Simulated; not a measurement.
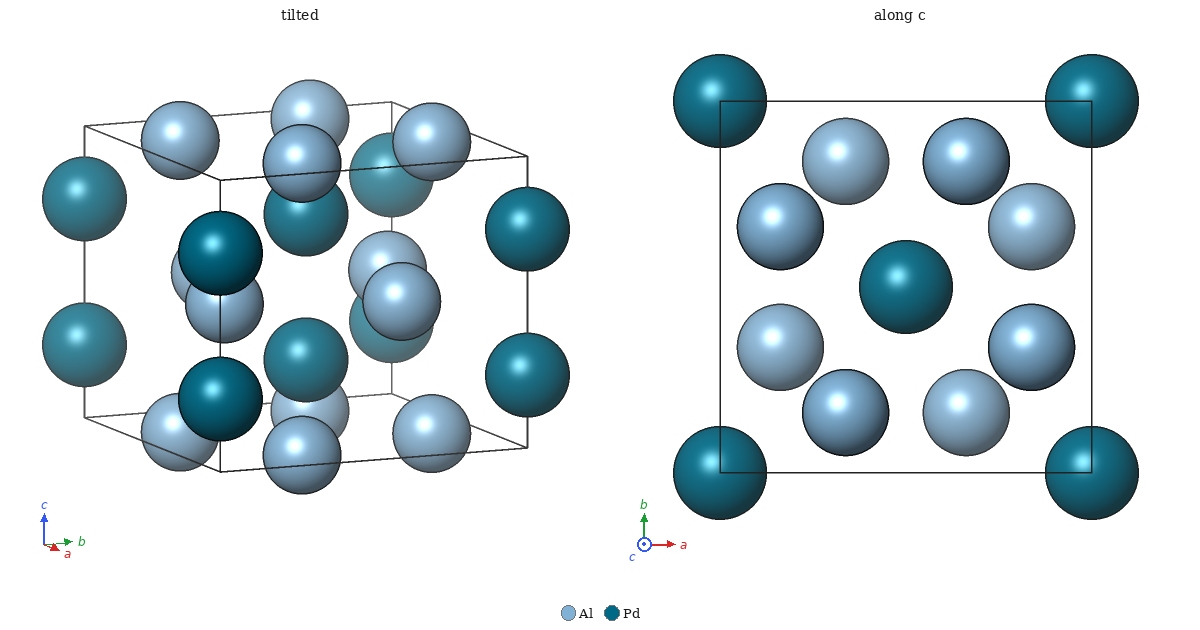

We look at a spheres-only model of the crystal slightly off an axis and along the c axis. The lines enclose the conventional unit cell; boundary atoms appear with their images. Cell: a = 6.06 Å, b = 6.06 Å, c = 5.35 Å, α = 90.00°, β = 90.00°, γ = 90.00°.

Its origin is a structure type filled with these elements by a generator (whether the compound takes this form wasn't checked). Earlier steps of the study may have refined or changed the cell and positions. It went into a calculation with the program.

### State composition, symmetry and coordination.

Its composition is Al2Pd. Space group: I4/mcm (No. 140). Lattice: body-centred tetragonal. Counting shared atoms by their share gives 8 Al, 4 Pd, or 12 atoms. The Al atoms are each bonded to four Pd and one Al (about 2.6 Å to Pd, 2.8 Å to Al). About every Pd there are eight Al and two Pd (about 2.6 Å to Al, 2.7 Å to Pd).

The calculation used DFT PBE, scalar-relativistic, plane waves, PAW, with a basis cut at 420 eV, k-points about 0.16 Å⁻¹ apart, Gaussian smearing of 0.1 eV, no spin polarisation.

### Classify it as metallic or gapped, with the value.

A metal: bands cross the Fermi level.

### How charged are the atoms, by the Bader scheme?

Al +1.12 e; Pd -2.25 e.

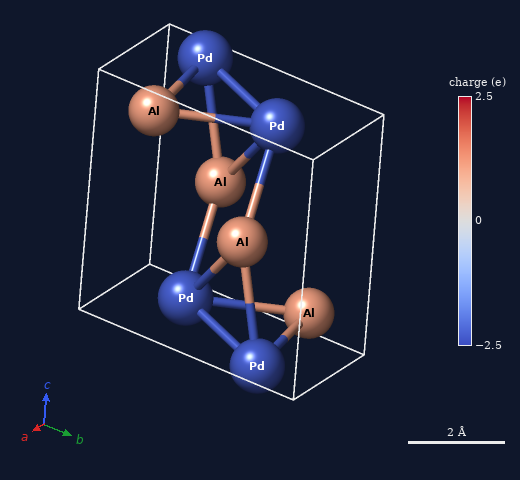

The atoms coloured by those charges. The run's cell of 6 atoms is drawn, so axes and origin can differ from the first picture.

### Are forces and stress small enough to call this relaxed?

Yes. All forces vanish to within 0.01 eV/Å. The pressure is 0.0 GPa, close to zero.

The PBE single point behind this (6 atoms in its input) took 76 s on one thread of Intel Xeon 6975P-C (Granite Rapids), with a peak memory of 0.7 GiB. Command: `dft run input.yaml --threads 1 --pin off --max-ram 2560MiB --backend cpu --events-out ev --progress --plain --runs-dir out`. The host was shared with other jobs. The program was a development build.
